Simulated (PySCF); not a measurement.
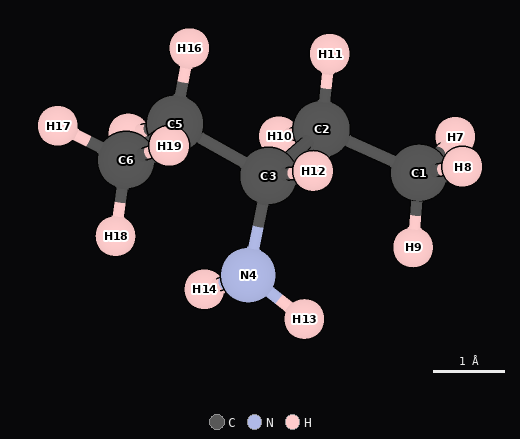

Fig. 1: The structure (ball-and-stick view, seen at a tilt; atoms are numbered from 1 in the order of the input).

## Spin–spin coupling calculation, with input and output: C5H13N

The run: spin–spin coupling calculation of C5H13N (3-aminopentane). Method and program: B3LYP/6-31G* H:pcJ-1 N:pcJ-1 indirect spin-spin coupling, non-relativistic, gas phase (PySCF 2.14.0).

The geometry comes from this level: GFN2-xTB, coordinate held.

### The input
```
{"job": {"kind": "j", "xc": "B3LYP", "basis": {"default": "6-31G*", "H": "pcJ-1", "N": "pcJ-1"}, "nuclei": ["H", "N"], "every": 2, "pop": false}, "charge": 0, "multiplicity": 1}
C     -2.438771     0.643515     0.160154
C     -1.269487    -0.268964     0.513104
C      0.059093     0.204322    -0.116372
N      0.054483     0.207301    -1.558839
C      1.218190    -0.673313     0.371076
C      2.567343    -0.140513    -0.092629
H     -3.350233     0.298211     0.643173
H     -2.238342     1.661416     0.489774
H     -2.611195     0.657860    -0.914395
H     -1.480958    -1.285384     0.169737
H     -1.154489    -0.301247     1.598195
H      0.241393     1.238392     0.201384
H     -0.505631     0.920723    -1.994022
H     -0.056222    -0.700773    -1.982390
H      1.075319    -1.686201    -0.012447
H      1.195320    -0.723440     1.461163
H      3.367374    -0.815821     0.201250
H      2.569228    -0.036795    -1.173710
H      2.760788     0.835568     0.345514
```

The first line tells a small driver script what to run in PySCF; the rest is the geometry in Å.

Machine: 1 CPU thread, shared host.

Launch command:
```bash
OMP_NUM_THREADS=1 python <driver script> task.json out
```

### Output
```
coarse grid: 14552 points
cycle   1  E = -253.0833661894  dE =  3.576e-01  |g| = 5.785e-01  |ddm| = 3.229e+00
cycle   2  E = -253.0406259857  dE =  4.274e-02  |g| = 7.257e-01  |ddm| = 1.193e+00
cycle   3  E = -253.1702055615  dE = -1.296e-01  |g| = 5.510e-02  |ddm| = 6.726e-01
cycle   4  E = -253.1706347010  dE = -4.291e-04  |g| = 3.142e-02  |ddm| = 6.657e-02
cycle   5  E = -253.1708503799  dE = -2.157e-04  |g| = 4.778e-03  |ddm| = 2.712e-02
cycle   6  E = -253.1708550888  dE = -4.709e-06  |g| = 8.854e-04  |ddm| = 4.853e-03
final grid: 136872 points
cycle   7  E = -253.1378093317  dE = -6.120e-05  |g| = 8.737e-03  |ddm| = 2.825e-02
cycle   8  E = -253.1377993075  dE =  1.002e-05  |g| = 1.078e-02  |ddm| = 1.737e-02
cycle   9  E = -253.1378290401  dE = -2.973e-05  |g| = 5.613e-04  |ddm| = 9.919e-03
cycle  10  E = -253.1378290841  dE = -4.396e-08  |g| = 3.239e-04  |ddm| = 6.947e-04
cycle  11  E = -253.1378291069  dE = -2.286e-08  |g| = 4.191e-05  |ddm| = 2.695e-04
cycle  12  E = -253.1378291072  dE = -3.224e-10  |g| = 1.487e-05  |ddm| = 4.567e-05
```

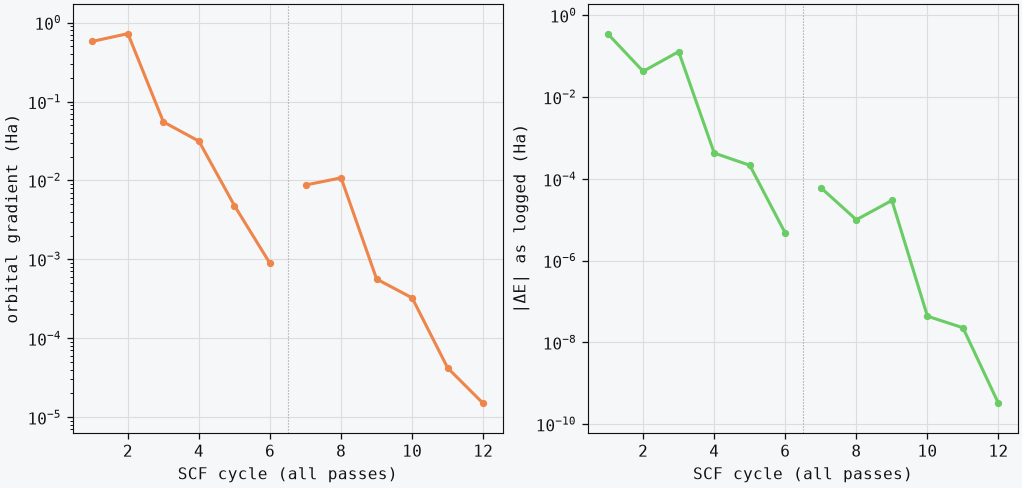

Fig. 2: Convergence of the self-consistent field: orbital gradient and size of the energy change against the SCF cycle. The dotted line marks the change from a coarse to the final integration grid. The first 6 cycles use a coarse grid, the final grid takes over at cycle 7, and the field converges after 12 cycles in all.

```
converged SCF energy = -253.1378291072

Indirect spin-spin couplings (Hz)
  i      j    bonds     total        FC       PSO       DSO        SD
  3 N    9 H    3     -1.159    -1.143    -0.029     0.003     0.010
  3 N   10 H    3     -2.173    -2.316    -0.025     0.190    -0.023
  3 N   11 H    2     -2.880    -2.834    -0.077     0.029     0.003
  3 N   12 H    1    -81.038   -77.480    -2.874    -0.318    -0.367
  3 N   13 H    1    -79.335   -75.670    -2.979    -0.331    -0.355
  3 N   14 H    3     -2.507    -2.426    -0.074    -0.026     0.019
  3 N   15 H    3     -6.290    -6.409    -0.066     0.189    -0.004
  3 N   18 H    4      0.225     0.174     0.009     0.036     0.006
  6 H    7 H    2    -13.940   -13.392     2.153    -2.701         -
  6 H    8 H    2    -14.205   -13.687     2.103    -2.621         -
  6 H    9 H    3      3.097     3.254     0.309    -0.466         -
  6 H   10 H    3      4.196     4.322     0.276    -0.402         -
  6 H   11 H    4     -0.684    -0.249     0.956    -1.390         -
  6 H   12 H    5     -0.375    -0.024     0.625    -0.975         -
  6 H   13 H    5     -0.245     0.060     0.761    -1.066         -
  6 H   14 H    5     -0.289    -0.062     0.629    -0.856         -
  6 H   15 H    5     -0.211    -0.013     0.541    -0.739         -
  6 H   17 H    6     -0.177     0.051     0.674    -0.902         -
  6 H   18 H    6     -0.191     0.017     0.565    -0.772         -
  7 H    8 H    2    -12.958   -12.449     2.017    -2.526         -
  7 H    9 H    3     14.139    15.075     1.864    -2.800         -
  7 H   10 H    3      3.543     3.683     0.340    -0.480         -
  7 H   11 H    4      0.181    -0.279    -1.182     1.642         -
  7 H   13 H    5     -0.237     0.032     1.152    -1.422         -
  7 H   16 H    6     -0.179     0.036     0.584    -0.798         -
  8 H    9 H    3      4.331     4.441     0.238    -0.349         -
  8 H   10 H    3     14.844    15.783     1.856    -2.796         -
  8 H   11 H    4     -0.376    -0.219     0.247    -0.404         -
  8 H   12 H    5      0.362    -0.115    -2.022     2.499         -
  8 H   14 H    5     -0.150     0.033     0.506    -0.689         -
  8 H   15 H    5     -0.305     0.014     0.817    -1.136         -
  8 H   16 H    6     -0.200     0.027     0.659    -0.886         -
  9 H   10 H    2    -13.407   -13.105     1.701    -2.003         -
  9 H   11 H    3      9.812    10.713     1.742    -2.643         -
  9 H   12 H    4     -0.358    -0.148     0.881    -1.091         -
  9 H   14 H    4      0.315    -0.114    -1.046     1.475         -
  9 H   15 H    4     -0.259    -0.196     0.152    -0.215         -
  9 H   16 H    5     -0.272    -0.056     0.621    -0.836         -
  9 H   17 H    5     -0.169     0.019     0.576    -0.764         -
 10 H   11 H    3      1.871     1.890     0.137    -0.157         -
 10 H   12 H    4     -1.041    -0.501     1.332    -1.873         -
 10 H   13 H    4     -0.980    -0.517     1.244    -1.707         -
 10 H   14 H    4     -0.304    -0.194     0.236    -0.347         -
 10 H   15 H    4      0.725     0.152    -1.379     1.951         -
 10 H   16 H    5     -0.181     0.029     0.572    -0.782         -
 10 H   17 H    5     -0.301     0.012     0.832    -1.144         -
 11 H   12 H    3      3.869     3.801     0.219    -0.151         -
 11 H   13 H    3     14.707    15.122     3.166    -3.581         -
 11 H   14 H    3     10.627    11.547     1.759    -2.678         -
 11 H   15 H    3      2.368     2.436     0.181    -0.249         -
 11 H   16 H    4     -0.646    -0.187     1.010    -1.469         -
 11 H   17 H    4     -0.376    -0.291     0.077    -0.161         -
 11 H   18 H    4      0.169    -0.266    -1.120     1.555         -
 12 H   13 H    2     -0.206    -1.359     6.145    -4.992         -
 12 H   14 H    4     -0.169    -0.030     2.015    -2.154         -
 12 H   15 H    4      2.724     3.142     1.771    -2.188         -
 12 H   16 H    5     -0.294     0.017     1.377    -1.688         -
 13 H   14 H    4      0.201    -0.146    -1.344     1.691         -
 13 H   15 H    4     -0.758    -0.288     1.251    -1.721         -
 13 H   16 H    5     -0.248     0.022     0.636    -0.905         -
 13 H   17 H    5      0.312     0.082    -0.358     0.587         -
 13 H   18 H    5     -0.292     0.009     1.159    -1.460         -
 14 H   15 H    2    -13.415   -13.115     1.692    -1.992         -
 14 H   16 H    3      4.111     4.211     0.210    -0.310         -
 14 H   17 H    3      3.375     3.528     0.301    -0.454         -
 14 H   18 H    3     13.908    14.849     1.863    -2.804         -
 15 H   16 H    3      2.894     3.080     0.388    -0.574         -
 15 H   17 H    3     14.402    15.343     1.866    -2.807         -
 15 H   18 H    3      4.684     4.789     0.250    -0.356         -
 16 H   17 H    2    -13.436   -12.867     2.131    -2.700         -
 16 H   18 H    2    -13.496   -12.959     2.171    -2.709         -
 17 H   18 H    2    -13.933   -13.409     1.986    -2.510         -
```

### Key numbers

- outcome: converged
- total energy: −253.137829 hartree
- HOMO: −6.07 eV
- LUMO: 1.23 eV
- dipole moment: 0.98 D
- wall time: 34 s
- peak memory: 0.96 GiB

Hardware: one thread of Arm Neoverse V2. The machine was shared with other jobs.
